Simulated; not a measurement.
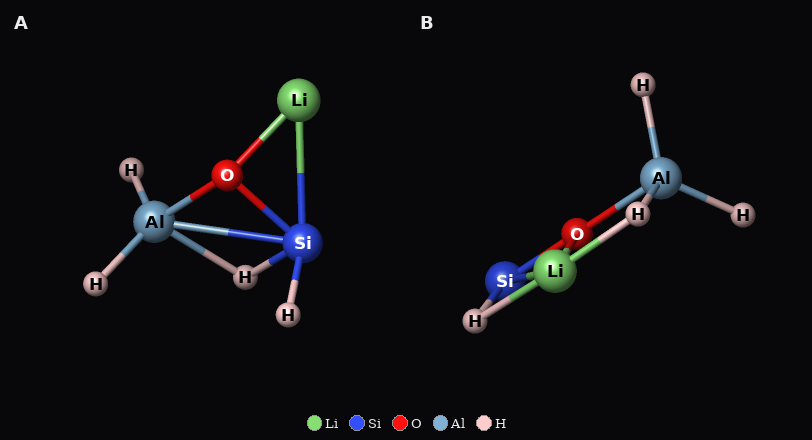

2 stationary structures of one formula. Geometries: PBE0-D4/def2-TZVP. Electronic energies: PBE0-D4/def2-TZVP, without zero-point energy. No frequency run is at hand to confirm each as a minimum. Each is one conformer, not always the lowest.

Rank them by energy, lowest first.

A is lowest (C1); B lies 15.3 kJ/mol above it (Cs).

Give E(B) − E(A) in kJ/mol at these levels too: r2SCAN-D4/def2-TZVPP; PBE-D4/def2-TZVPP; ωB97M-V/def2-TZVPP; B3LYP-D4/def2-TZVPP; PBE0-D4/def2-TZVPP; RHF-CCSD(T) (frozen core)/def2-TZVPP; PBE0-D4/def2-TZVP.

| level | E(B) − E(A) (kJ/mol) |
| --- | --- |
| r2SCAN-D4/def2-TZVPP | +16.3 |
| PBE-D4/def2-TZVPP | +11.2 |
| ωB97M-V/def2-TZVPP | −3.2 |
| B3LYP-D4/def2-TZVPP | −7.3 |
| PBE0-D4/def2-TZVPP | +13.1 |
| RHF-CCSD(T) (frozen core)/def2-TZVPP | −1.7 |
| PBE0-D4/def2-TZVP | +15.3 |

Run times: 14 timed runs behind this (inputs of 8 atoms) took 2.5 to 37 s of wall time each (median 5.2 s), on 2 threads of Arm Neoverse V1. The hosts were shared with other jobs. The program was a development build.
